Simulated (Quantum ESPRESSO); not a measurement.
## MnSb: orders under volume

Aim: follow moments and order energies of MnSb with volume.

Main program and level: Quantum ESPRESSO 7.5; PBEsol; plane waves with GBRV 1.5 PBEsol potentials, no spin-orbit coupling.

### Step 1. Set-up

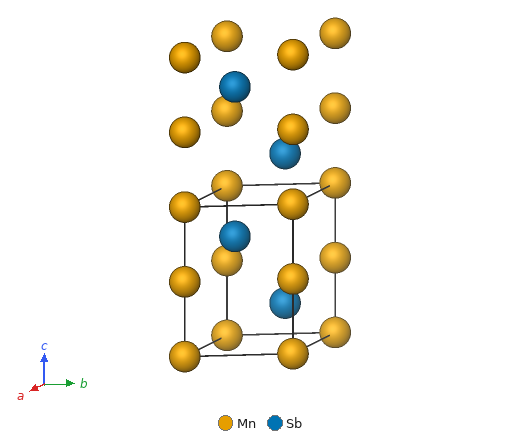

The starting structure, seen slightly off an axis (manganese orange, antimony blue). 1×1×2 cells are drawn. Some periodic images of atoms are drawn too.

The lattice constants were typed from memory of published values and not checked against a source.

### Step 2. Volume 0.88, ferro ++

All lengths scale alike; the factor is that of the volume. Atoms keep their fractional places. Seeded atoms are those given a starting moment.

File pw.in:

```
&CONTROL
  calculation = 'scf'
  prefix = 'pwscf'
  outdir = './tmp'
  pseudo_dir = './pseudo'
  disk_io = 'nowf'
  tprnfor = .true.
  tstress = .true.
/
&SYSTEM
  ibrav = 0
  celldm(1) = 8
  nat = 4
  ntyp = 2
  ecutwfc = 40
  ecutrho = 280
  nbnd = 43
  occupations = 'smearing'
  smearing = 'fd'
  degauss = 0.00367493
  nspin = 2
  starting_magnetization(1) = 0.2333
  starting_magnetization(2) = 0
/
&ELECTRONS
  conv_thr = 8d-09
  electron_maxstep = 150
  mixing_beta = 0.3
/
ATOMIC_SPECIES
Mn     54.9380 mn_pbesol_v1.5.uspp.F.UPF
Sb    121.7600 sb_pbesol_v1.4.uspp.F.UPF
CELL_PARAMETERS alat
   0.9344214358834    0.0000000000000    0.0000000000000
  -0.4672107179429    0.8092327314616    0.0000000000000
   0.0000000000000    0.0000000000000    1.3104083557008
ATOMIC_POSITIONS crystal
Mn      0.0000000000    0.0000000000    0.0000000000
Mn      0.0000000000    0.0000000000    0.5000000000
Sb      0.3333333300    0.6666666700    0.2500000000
Sb      0.6666666700    0.3333333300    0.7500000000
K_POINTS automatic
8 8 8 0 0 0
```

The run is started by

```
OMP_NUM_THREADS=1 mpirun -n 4 pw.x -nk 4 -in pw.in > pw.out
```

What it wrote:

```text
Program PWSCF v.7.5 starts

     Message from routine setup:
     using ibrav=0 with symmetry is DISCOURAGED, use correct ibrav instead

     K-points division:     npool     =       4
     Subspace diagonalization in iterative solution of the eigenvalue problem:

     bravais-lattice index     =            0
     lattice parameter (alat)  =       8.0000  a.u.
     unit-cell volume          =     507.3327 (a.u.)^3
     number of atoms/cell      =            4
     number of atomic types    =            2
     number of electrons       =        60.00
     number of Kohn-Sham states=           43
     kinetic-energy cutoff     =      40.0000  Ry
     charge density cutoff     =     280.0000  Ry
     scf convergence threshold =      8.0E-09
     mixing beta               =       0.3000
     number of iterations used =            8  plain     mixing
     Exchange-correlation= SLA  PW   PSX  PSC
                           (   1   4  10   8   0   0   0)

     celldm(1)=   8.000000  celldm(2)=   0.000000  celldm(3)=   0.000000
     celldm(4)=   0.000000  celldm(5)=   0.000000  celldm(6)=   0.000000

     crystal axes: (cart. coord. in units of alat)
               a(1) = (   0.934421   0.000000   0.000000 )
               a(2) = (  -0.467211   0.809233   0.000000 )
               a(3) = (   0.000000   0.000000   1.310408 )

     reciprocal axes: (cart. coord. in units 2 pi/alat)
               b(1) = (  1.070181  0.617869 -0.000000 )
               b(2) = (  0.000000  1.235738  0.000000 )
               b(3) = (  0.000000 -0.000000  0.763121 )

     PseudoPot. # 1 for Mn read from file:
     mn_pbesol_v1.5.uspp.F.UPF
     Pseudo is Ultrasoft + core correction, Zval = 15.0

     PseudoPot. # 2 for Sb read from file:
     sb_pbesol_v1.4.uspp.F.UPF
     Pseudo is Ultrasoft + core correction, Zval = 15.0

     atomic species   valence    mass     pseudopotential
     Mn               15.00    54.93800     Mn( 1.00)
     Sb               15.00   121.76000     Sb( 1.00)

     Starting magnetic structure
     atomic species   magnetization
     Mn              0.233
     Sb              0.000

     24 Sym. Ops., with inversion, found (12 have fractional translation)

   Cartesian axes

     site n.     atom                  positions (alat units)
         1        Mn     tau(   1) = (   0.0000000   0.0000000   0.0000000  )
         2        Mn     tau(   2) = (   0.0000000   0.0000000   0.6552042  )
         3        Sb     tau(   3) = (  -0.0000000   0.5394885   0.3276021  )
         4        Sb     tau(   4) = (   0.4672107   0.2697442   0.9828063  )

     number of k points=    50  Fermi-Dirac smearing, width (Ry)=  0.0037
                       cart. coord. in units 2pi/alat
        k(    1) = (   0.0000000   0.0000000   0.0000000), wk =   0.0019531
        k(    2) = (   0.0000000   0.0000000   0.0953901), wk =   0.0039062
        k(    3) = (   0.0000000   0.0000000   0.1907802), wk =   0.0039062
        k(    4) = (   0.0000000   0.0000000   0.2861703), wk =   0.0039062
        k(    5) = (   0.0000000   0.0000000  -0.3815604), wk =   0.0019531
        [... 45 further k-points ...]

     Dense  grid:    40183 G-vectors     FFT dimensions: (  40,  40,  60)

     Smooth grid:    17251 G-vectors     FFT dimensions: (  32,  32,  48)

     Check: negative core charge=   -0.000031
     Generating pointlists ...
     new r_m :   0.2604 (alat units)  2.0828 (a.u.) for type    1
     new r_m :   0.2604 (alat units)  2.0828 (a.u.) for type    2

     Initial potential from superposition of free atoms

     starting charge      56.9998, renormalised to      60.0000
     Starting wfcs are   44 randomized atomic wfcs

     Self-consistent Calculation

     iteration #  1     ecut=    40.00 Ry     beta= 0.30
     Davidson diagonalization with overlap
     ethr =  1.00E-02,  avg # of iterations =  5.8

     total energy              =    -788.99811962 Ry
     estimated scf accuracy    <       9.63854605 Ry

     total magnetization       =     4.15 Bohr mag/cell
     absolute magnetization    =     4.44 Bohr mag/cell

     iteration #  2     ecut=    40.00 Ry     beta= 0.30
     Davidson diagonalization with overlap
     ethr =  1.00E-02,  avg # of iterations =  3.1

     total energy              =    -790.07423513 Ry
     estimated scf accuracy    <       9.20058059 Ry

     total magnetization       =     2.76 Bohr mag/cell
     absolute magnetization    =     3.47 Bohr mag/cell

     [... further iterations left out ...]

     iteration # 13     ecut=    40.00 Ry     beta= 0.30
     Davidson diagonalization with overlap
     ethr =  9.83E-11,  avg # of iterations =  2.5

     total energy              =    -791.35644255 Ry
     estimated scf accuracy    <       0.00000003 Ry

     total magnetization       =     5.80 Bohr mag/cell
     absolute magnetization    =     6.49 Bohr mag/cell

     iteration # 14     ecut=    40.00 Ry     beta= 0.30
     Davidson diagonalization with overlap
     ethr =  4.83E-11,  avg # of iterations =  1.9

     Magnetic moment per site  (integrated on atomic sphere of radius R)
     atom   1 (R=0.260)  charge= 13.6635  magn=  2.9300
     atom   2 (R=0.260)  charge= 13.6635  magn=  2.9300
     atom   3 (R=0.260)  charge= 12.2181  magn= -0.0943
     atom   4 (R=0.260)  charge= 12.2181  magn= -0.0943

     End of self-consistent calculation

     Number of k-points >= 100: set verbosity='high' to print the bands.

     the Fermi energy is    14.2979 ev

!    total energy              =    -791.35644258 Ry
     estimated scf accuracy    <          2.5E-10 Ry
     smearing contrib. (-TS)   =      -0.00156661 Ry
     internal energy E=F+TS    =    -791.35487597 Ry

     The total energy is F=E-TS. E is the sum of the following terms:
     one-electron contribution =    -363.41204697 Ry
     hartree contribution      =     215.63462535 Ry
     xc contribution           =    -140.18949522 Ry
     ewald contribution        =    -503.38795913 Ry

     total magnetization       =     5.80 Bohr mag/cell
     absolute magnetization    =     6.50 Bohr mag/cell

     convergence has been achieved in  14 iterations

     Forces acting on atoms (cartesian axes, Ry/au):

     atom    1 type  1   force =     0.00000000    0.00000000    0.00000000
     atom    2 type  1   force =     0.00000000    0.00000000    0.00000000
     atom    3 type  2   force =     0.00000000    0.00000000    0.00000000
     atom    4 type  2   force =    -0.00000000   -0.00000000    0.00000000

     Total force =     0.000000     Total SCF correction =     0.000000

     Computing stress (Cartesian axis) and pressure

          total   stress  (Ry/bohr**3)                   (kbar)     P=        5.83
   0.00007681   0.00000000   0.00000000           11.30        0.00        0.00
   0.00000000   0.00007681  -0.00000000            0.00       11.30       -0.00
   0.00000000  -0.00000000  -0.00003466            0.00       -0.00       -5.10

=------------------------------------------------------------------------------=
   JOB DONE.
=------------------------------------------------------------------------------=
```

Elapsed: 78 s, on 4 MPI ranks of Intel Xeon at 2.70GHz, shared host; peak memory 0.58 GiB; 5.1 min of CPU time.

Spin moment in the atom's sphere by atom:

| atom | spin moment in the atom's sphere (μB) |
| --- | --- |
| Mn1 | 2.93 |
| Mn2 | 2.93 |
| Sb3 | -0.09 |
| Sb4 | -0.09 |

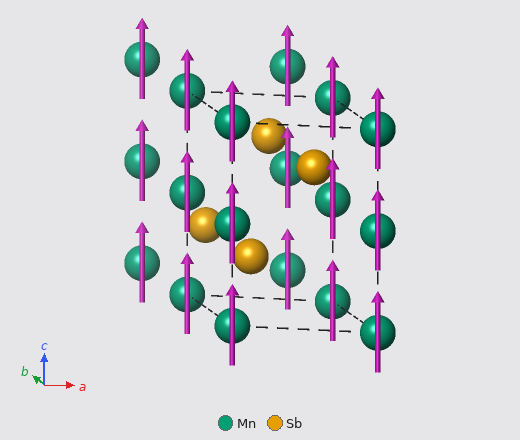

Spin moment in the atom's sphere as arrows, the longest 2.93 μB. Up and down stand for the sign. Arrows give size and sign along the axis of quantisation, drawn up and down the page. 1×2×1 cells are drawn. Some periodic images of atoms are drawn too.

This step gave:

```yaml
smearing_term_ts: 0.02131 eV
pressure: 0.5834 GPa
magnetization: 5.796 μB
absolute_magnetization: 6.496 μB
final_state: ferromagnetic
```

### Step 3. Volume 0.88, antiferro +-

Changes to pw.in since step 2:

```diff
@@ -13,6 +13,6 @@
   nat = 4
-  ntyp = 2
+  ntyp = 3
   ecutwfc = 40
   ecutrho = 280
-  nbnd = 43
+  nbnd = 39
   occupations = 'smearing'
@@ -22,3 +22,4 @@
   starting_magnetization(1) = 0.2333
-  starting_magnetization(2) = 0
+  starting_magnetization(2) = -0.2333
+  starting_magnetization(3) = 0
 /
@@ -30,3 +31,4 @@
 ATOMIC_SPECIES
-Mn     54.9380 mn_pbesol_v1.5.uspp.F.UPF
+Mn1    54.9380 mn_pbesol_v1.5.uspp.F.UPF
+Mn2    54.9380 mn_pbesol_v1.5.uspp.F.UPF
 Sb    121.7600 sb_pbesol_v1.4.uspp.F.UPF
@@ -37,4 +39,4 @@
 ATOMIC_POSITIONS crystal
-Mn      0.0000000000    0.0000000000    0.0000000000
-Mn      0.0000000000    0.0000000000    0.5000000000
+Mn1     0.0000000000    0.0000000000    0.0000000000
+Mn2     0.0000000000    0.0000000000    0.5000000000
 Sb      0.3333333300    0.6666666700    0.2500000000
```

What it wrote:

```text
     [... lines left out ...]
Program PWSCF v.7.5 starts
     [... lines left out ...]
     number of atoms/cell      =            4
     [... lines left out ...]
     number of electrons       =        60.00
     number of Kohn-Sham states=           39
     kinetic-energy cutoff     =      40.0000  Ry
     charge density cutoff     =     280.0000  Ry
     scf convergence threshold =      8.0E-09
     [... lines left out ...]
     12 Sym. Ops., with inversion, found
     [... lines left out ...]
     number of k points=    65  Fermi-Dirac smearing, width (Ry)=  0.0037
     [... lines left out ...]
     iteration # 15     ecut=    40.00 Ry     beta= 0.30
     [... lines left out ...]
     Magnetic moment per site  (integrated on atomic sphere of radius R)
     atom   1 (R=0.260)  charge= 13.6672  magn=  2.8345
     atom   2 (R=0.260)  charge= 13.6673  magn= -2.8350
     atom   3 (R=0.260)  charge= 12.2155  magn= -0.0000
     atom   4 (R=0.260)  charge= 12.2155  magn= -0.0000
     [... lines left out ...]
     the Fermi energy is    14.2173 ev
!    total energy              =    -791.34158343 Ry
     estimated scf accuracy    <          4.8E-09 Ry
     smearing contrib. (-TS)   =      -0.00283138 Ry
     [... lines left out ...]
     total magnetization       =    -0.00 Bohr mag/cell
     absolute magnetization    =     6.20 Bohr mag/cell
     convergence has been achieved in  15 iterations
     [... lines left out ...]
     Total force =     0.000060     Total SCF correction =     0.000138
     [... lines left out ...]
          total   stress  (Ry/bohr**3)                   (kbar)     P=        3.08
     [... lines left out ...]
```

It took 80 s on 4 MPI ranks; peak memory 0.61 GiB; 5.3 min of CPU time.

Spin moment in the atom's sphere by atom:

| atom | spin moment in the atom's sphere (μB) |
| --- | --- |
| Mn1 | 2.83 |
| Mn2 | -2.83 |
| Sb3 | 0.00 |
| Sb4 | 0.00 |

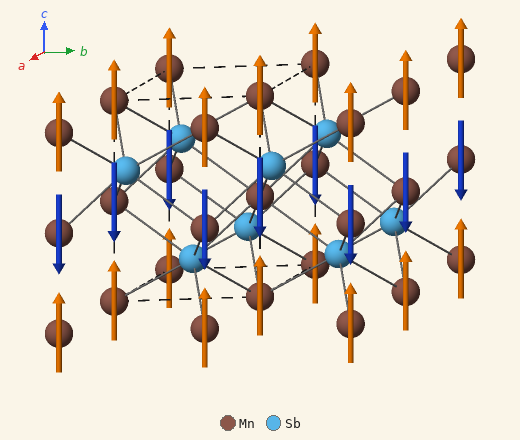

Spin moment in the atom's sphere as arrows, the longest 2.83 μB. Up and down stand for the sign. Arrows give size and sign along the axis of quantisation, drawn up and down the page. The two directions have two colours. Bonds to atoms that aren't drawn are left out. 2×2×1 cells are drawn. Some periodic images of atoms are drawn too.

This step gave:

```yaml
smearing_term_ts: 0.03852 eV
pressure: 0.3078 GPa
magnetization: 0 μB
absolute_magnetization: 6.202 μB
final_state: antiferromagnetic
```

### Step 4. Volume 0.88, no spin polarisation

Changes to pw.in since step 3:

```diff
@@ -13,3 +13,3 @@
   nat = 4
-  ntyp = 3
+  ntyp = 2
   ecutwfc = 40
@@ -20,6 +20,2 @@
   degauss = 0.00367493
-  nspin = 2
-  starting_magnetization(1) = 0.2333
-  starting_magnetization(2) = -0.2333
-  starting_magnetization(3) = 0
 /
@@ -31,4 +27,3 @@
 ATOMIC_SPECIES
-Mn1    54.9380 mn_pbesol_v1.5.uspp.F.UPF
-Mn2    54.9380 mn_pbesol_v1.5.uspp.F.UPF
+Mn     54.9380 mn_pbesol_v1.5.uspp.F.UPF
 Sb    121.7600 sb_pbesol_v1.4.uspp.F.UPF
@@ -39,4 +34,4 @@
 ATOMIC_POSITIONS crystal
-Mn1     0.0000000000    0.0000000000    0.0000000000
-Mn2     0.0000000000    0.0000000000    0.5000000000
+Mn      0.0000000000    0.0000000000    0.0000000000
+Mn      0.0000000000    0.0000000000    0.5000000000
 Sb      0.3333333300    0.6666666700    0.2500000000
```

What it wrote:

```text
     [... lines left out ...]
Program PWSCF v.7.5 starts
     [... lines left out ...]
     number of atoms/cell      =            4
     [... lines left out ...]
     number of electrons       =        60.00
     number of Kohn-Sham states=           39
     kinetic-energy cutoff     =      40.0000  Ry
     charge density cutoff     =     280.0000  Ry
     scf convergence threshold =      8.0E-09
     [... lines left out ...]
     24 Sym. Ops., with inversion, found (12 have fractional translation)
     [... lines left out ...]
     number of k points=    50  Fermi-Dirac smearing, width (Ry)=  0.0037
     [... lines left out ...]
     iteration # 12     ecut=    40.00 Ry     beta= 0.30
     [... lines left out ...]
     the Fermi energy is    13.7732 ev
!    total energy              =    -791.27304635 Ry
     estimated scf accuracy    <          4.7E-09 Ry
     smearing contrib. (-TS)   =      -0.00567455 Ry
     [... lines left out ...]
     convergence has been achieved in  12 iterations
     [... lines left out ...]
     Total force =     0.000000     Total SCF correction =     0.000000
     [... lines left out ...]
          total   stress  (Ry/bohr**3)                   (kbar)     P=     -115.98
     [... lines left out ...]
```

Run time: 41 s. Hardware: 4 MPI ranks; peak memory 0.46 GiB.

This step gave:

| Item | Value |
| --- | --- |
| smearing term TS | 0.07721 eV |
| pressure | -11.60 GPa |
| final state | non-magnetic (no spin polarisation) |

### Step 5. Volume 1.12, ferro ++

Changes to pw.in since step 4:

```diff
@@ -16,3 +16,3 @@
   ecutrho = 280
-  nbnd = 39
+  nbnd = 43
   occupations = 'smearing'
@@ -20,2 +20,5 @@
   degauss = 0.00367493
+  nspin = 2
+  starting_magnetization(1) = 0.2333
+  starting_magnetization(2) = 0
 /
@@ -30,5 +33,5 @@
 CELL_PARAMETERS alat
-   0.9344214358834    0.0000000000000    0.0000000000000
-  -0.4672107179429    0.8092327314616    0.0000000000000
-   0.0000000000000    0.0000000000000    1.3104083557008
+   1.0126388292437    0.0000000000000    0.0000000000000
+  -0.5063194146207    0.8769709836533    0.0000000000000
+   0.0000000000000    0.0000000000000    1.4200983969201
 ATOMIC_POSITIONS crystal
```

What it wrote:

```text
     [... lines left out ...]
Program PWSCF v.7.5 starts
     [... lines left out ...]
     number of atoms/cell      =            4
     [... lines left out ...]
     number of electrons       =        60.00
     number of Kohn-Sham states=           43
     kinetic-energy cutoff     =      40.0000  Ry
     charge density cutoff     =     280.0000  Ry
     scf convergence threshold =      8.0E-09
     [... lines left out ...]
     24 Sym. Ops., with inversion, found (12 have fractional translation)
     [... lines left out ...]
     number of k points=    50  Fermi-Dirac smearing, width (Ry)=  0.0037
     [... lines left out ...]
     iteration # 13     ecut=    40.00 Ry     beta= 0.30
     [... lines left out ...]
     Magnetic moment per site  (integrated on atomic sphere of radius R)
     atom   1 (R=0.282)  charge= 13.7440  magn=  3.7607
     atom   2 (R=0.282)  charge= 13.7440  magn=  3.7607
     atom   3 (R=0.282)  charge= 12.6724  magn= -0.1480
     atom   4 (R=0.282)  charge= 12.6724  magn= -0.1480
     [... lines left out ...]
     the Fermi energy is    10.3970 ev
!    total energy              =    -791.30213524 Ry
     estimated scf accuracy    <          2.8E-09 Ry
     smearing contrib. (-TS)   =      -0.00130713 Ry
     [... lines left out ...]
     total magnetization       =     7.31 Bohr mag/cell
     absolute magnetization    =     8.27 Bohr mag/cell
     convergence has been achieved in  13 iterations
     [... lines left out ...]
     Total force =     0.000000     Total SCF correction =     0.000000
     [... lines left out ...]
          total   stress  (Ry/bohr**3)                   (kbar)     P=      -98.84
     [... lines left out ...]
```

Elapsed: 81 s, on 4 MPI ranks; peak memory 0.63 GiB; 5.4 min of CPU time.

This step gave:

| Item | Value |
| --- | --- |
| smearing term TS | 0.01778 eV |
| pressure | -9.884 GPa |
| magnetization | 7.306 μB |
| absolute magnetization | 8.275 μB |
| final state | ferromagnetic |
| largest moment | 3.761 μB |

### Step 6. Trends

The runs not shown differ from these in the moved quantity alone.

States, by row:

| volume | ferro ++ | antiferro +- | no spin polarisation |
| --- | --- | --- | --- |
| 0.88 | ferromagnetic | antiferromagnetic | non-magnetic |
| 0.91 | ferromagnetic | antiferromagnetic | non-magnetic |
| 0.94 | ferromagnetic | antiferromagnetic | non-magnetic |
| 0.97 | ferromagnetic | antiferromagnetic | non-magnetic |
| 1 | ferromagnetic | antiferromagnetic | non-magnetic |
| 1.03 | ferromagnetic | antiferromagnetic | non-magnetic |
| 1.06 | ferromagnetic | antiferromagnetic | non-magnetic |
| 1.09 | ferromagnetic | antiferromagnetic | non-magnetic |
| 1.12 | ferromagnetic | antiferromagnetic | non-magnetic |

Largest site moment against volume:

| volume (factor) | ferro ++ (μB) | antiferro +- (μB) |
| --- | --- | --- |
| 0.8800 | 2.93 | 2.83 |
| 0.9100 | 3.07 | 3.00 |
| 0.9400 | 3.22 | 3.14 |
| 0.9700 | 3.33 | 3.26 |
| 1.0000 | 3.42 | 3.37 |
| 1.0300 | 3.51 | 3.47 |
| 1.0600 | 3.60 | 3.56 |
| 1.0900 | 3.69 | 3.65 |
| 1.1200 | 3.76 | 3.72 |

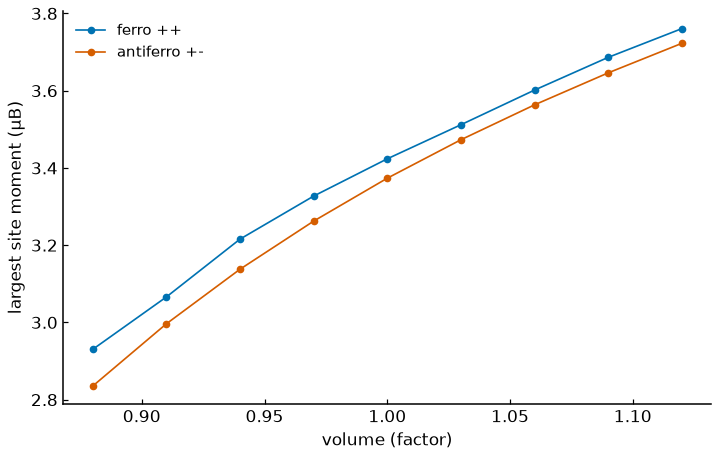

Largest site moment against volume.

Table of energy less that of the parallel start by volume; values in meV a seeded atom:

| volume (factor) | antiferro +- | no spin polarisation |
| --- | --- | --- |
| 0.8800 | 101 | 567 |
| 0.9100 | 103 | 666 |
| 0.9400 | 106 | 769 |
| 0.9700 | 110 | 875 |
| 1.0000 | 113 | 981 |
| 1.0300 | 115 | 1086 |
| 1.0600 | 118 | 1189 |
| 1.0900 | 121 | 1292 |
| 1.1200 | 124 | 1393 |

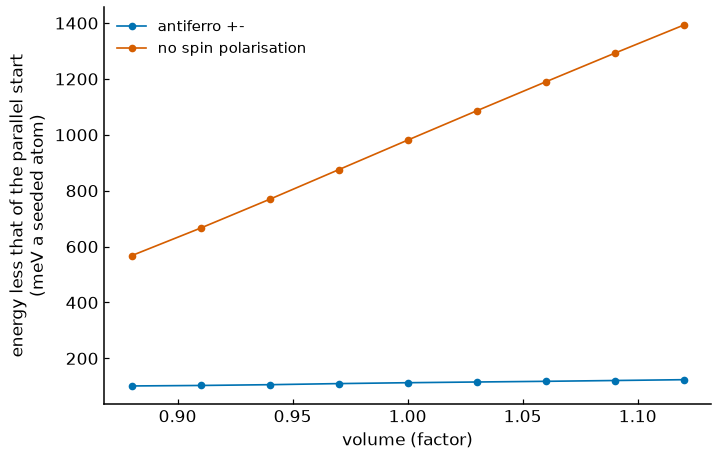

Energy less that of the parallel start against volume.

Energy over the lowest against volume; values in meV an atom:

| volume (factor) | ferro ++ | antiferro +- | no spin polarisation |
| --- | --- | --- | --- |
| 0.8800 | 0 | 50.5 | 284 |
| 0.9100 | 2.47 | 53.9 | 335 |
| 0.9400 | 12.6 | 65.4 | 397 |
| 0.9700 | 28.9 | 83.7 | 466 |
| 1.0000 | 51.5 | 108 | 542 |
| 1.0300 | 79.3 | 137 | 622 |
| 1.0600 | 111 | 170 | 706 |
| 1.0900 | 147 | 207 | 793 |
| 1.1200 | 185 | 246 | 881 |

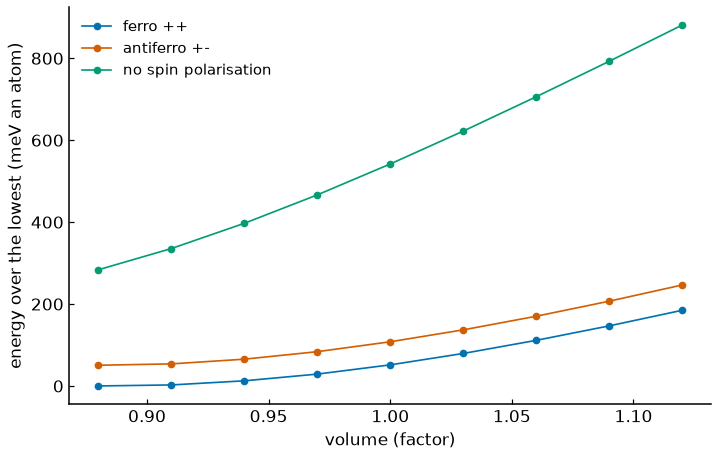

Energy over the lowest against volume.

### Step 7. Results

```
moment, parallel start       : 2.93 to 3.76 μB
states met from these starts : antiferromagnetic and ferromagnetic
```

The moment of the parallel start goes from 2.93 μB at 0.88 to 3.76 μB at 1.12. The net moment of the cell goes from 5.80 to 7.31 μB. The radius of the spheres follows the nearest distance, so part of the change of the site moments is the spheres'. The largest moment of the start antiferro +- lies between 2.83 and 3.72 μB. The start antiferro +- lies over the parallel one at every finished point, by 101 to 124 meV a seeded atom.

[Logs and program files are shortened in this print: banners, set-up blocks, solver, clock and traceback lines can be left out without a mark of their own.]

[Logs are printed without paths, hosts, clocks, repeated set-up lines and the standing remarks that a program may print on its own settings, such as how far it seeks lower states.]

[Hosts, paths, dates, database ids (printed as entryN), source tags and the programs' standing remarks are cut or masked in the printed files.]

[Where a cell is said to come from a database of computed structures, the database is the Materials Project.]
